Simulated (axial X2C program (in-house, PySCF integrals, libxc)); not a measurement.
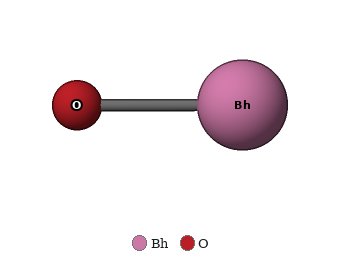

The molecule at the reference distance of 1.752 Å.

**Relativistic diatomic calculation, with input and output: BhO⁻**

BhO⁻, single determinant with Ω = 2. Level asked for: PBE0, two-component X2C with atomic mean-field Coulomb and Gaunt terms, Bh dyall-acv3z, O dyall-av3z (cores contracted) (axial X2C program (in-house, PySCF integrals, libxc)).

**Input**
```
{"zs": [107, 8], "q": -1, "bas": ["dyall-acv3z", "dyall-av3z"], "levels": ["PBE0", "HF", "r2SCAN0"], "cc": true, "r0": 1.85, "thr": -1.0, "nmax": 90, "npts": 10, "nst": 2, "ntry": 6}
```

The line is the task of a batch: nuclear charges, charge, bases, the levels to run, a first guess of the distance and further settings. This report covers PBE0 with spin-orbit coupling. The log is that of the reference distance 1.752 Å, started from orbitals converged before.

Hardware: 1 thread of Arm Neoverse V1, 24 GiB of memory available, shared host.

Launched within a batch (the task file carries these settings):
```bash
python <driver script> task.json out
```

**Log**
```
two-component X2C + atomic mean field  PBE0
basis functions 284  fitting functions 1276  grid points 5075
iter        total energy     max residual
   1     -41786.652437935     8.41e-06
   2     -41786.652437938     5.29e-06
converged
one-electron -56814.15523860  Coulomb 15486.02091640  exact exchange -162.70683663  xc functional -501.60342495  nuclear repulsion 258.54776972  atomic mean-field constant -52.75562387
```

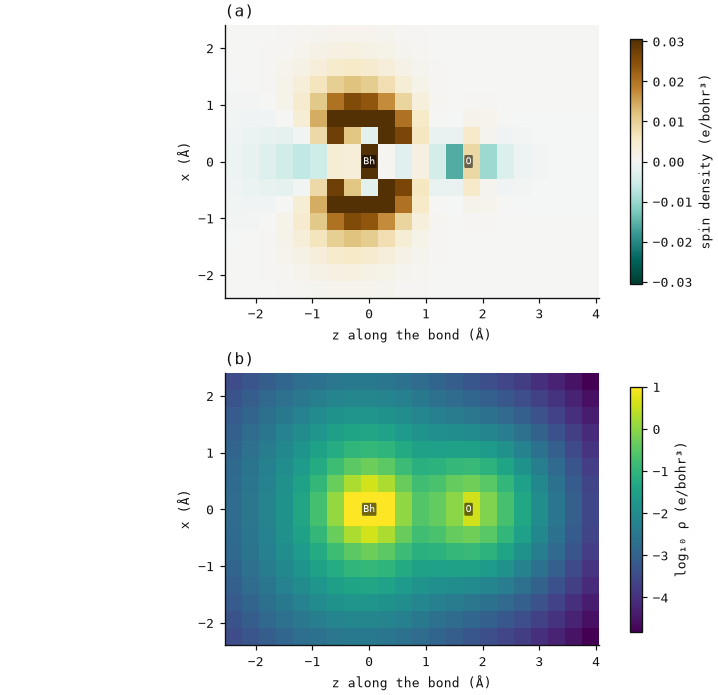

(a) spin density; (b) electron density on a logarithmic scale, in a plane that holds the axis, at 1.75 Å, on points 0.3 Å apart (one half computed, the other mirrored); the structure near the nuclei is finer than these points.

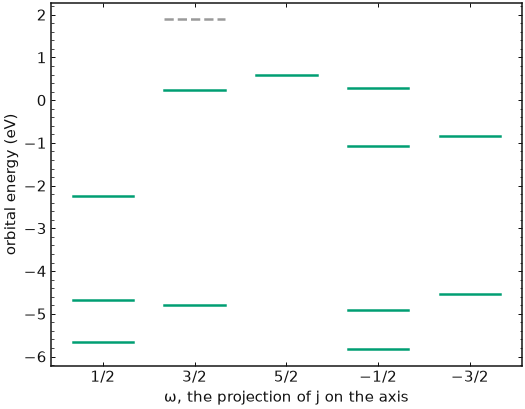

Orbital energies near the frontier at 1.75 Å, filled (solid) and empty (dashed). The highest filled spinor (5/2; 98 % Bh d) lies at 0.59 eV, the lowest empty one (3/2; 100 % Bh p) at 1.89 eV. A filled level above zero is held only by the finite basis .

**What the run reported**

- outcome: not converged in a step after the SCF shown
- wall time: 9.8 s
- peak memory: 0.97 GiB

**Diagnosis**

The SCF whose log is shown converged, but a later step did not. The run therefore gave no full result.
